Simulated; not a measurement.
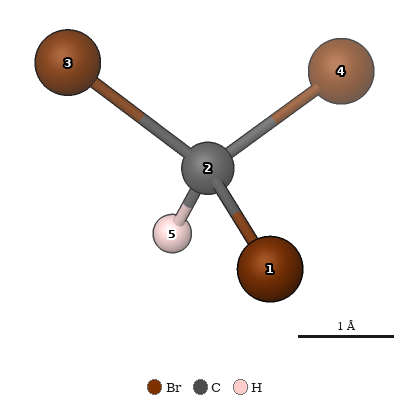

**Figure 1.** The structure (ball-and-stick view, seen at a tilt; atoms are numbered from 1 in the order of the input).

## Run report: CHBr3, single-point calculation

System: CHBr3 (bromoform), SMILES BrC(Br)Br.
Method: MP2/aug-cc-pVDZ, RHF.

The geometry comes from this level: PBE0-D4/def2-TZVP.

## Input
```yaml
crystal:
  periodic: [false, false, false]
  atoms:
    - {symbol: Br, position_ang: [-0.678530, 0.301690, 1.738170]}
    - {symbol: C, position_ang: [0.069950, 0.097560, -0.020620]}
    - {symbol: Br, position_ang: [1.208400, -1.447050, -0.136140]}
    - {symbol: Br, position_ang: [-1.291550, 0.082940, -1.377570]}
    - {symbol: H, position_ang: [0.691730, 0.964850, -0.203840]}
basis:
  gaussian:
    orbitals: aug-cc-pVDZ
    fitting: {mean_field: def2-universal-jkfit}
correlation:
  method: mp2
accuracy: medium
```

Run on 1 thread of Arm Neoverse V1, 24 GiB of memory available, shared host.

Launch command:
```bash
dft run in.yaml --threads 1 --pin off --max-ram 3480MiB --events-out events.jsonl --progress --plain --runs-dir runs
```

## Log
```
Functional definition: HF
  name "HF"
  exchange = exact_x
  correlation = 0
891 factors; integrals over basis functions are off by at most 2.3e-1 eV
mean field evaluation 1: about -211038.9748 eV, gradient 2.0e1 eV
mean field evaluation 2: about -211039.7614 eV, gradient 1.6e1 eV
mean field evaluation 4: about -211040.4349 eV, gradient 5.0e-1 eV
mean field -211040.43845852 eV, -7755.5930650035 hartree, gradient 8.7e-7 eV, S^2 0.000000; 0 other end points of the search recorded, 0 dependent functions left out
28 core orbitals not correlated: weight in the atoms' cores, before any rotation towards them, 1.000 or more for the frozen orbitals, at most 0.000 for the correlated occupied ones
reference -211040.43845852 eV, -7755.5930650035 hartree; 28, 28 occupied and 84, 84 virtual orbitals, 891 factors
second order -15.68836404 eV of doubles, -0.00000000 eV of singles
Total energy: -211056.12682256 eV, -7756.1696017480 hartree
```

## Results in brief

- outcome: converged
- total energy: −7756.169602 hartree
- SCF energy: −7755.593065 hartree
- MP2 energy: −7756.169602 hartree
- correlation energy: −0.576537 hartree
- basis functions: 140
- SCF solution under orbital rotations: stable
- wall time: 7.5 s
- peak memory: 0.32 GiB
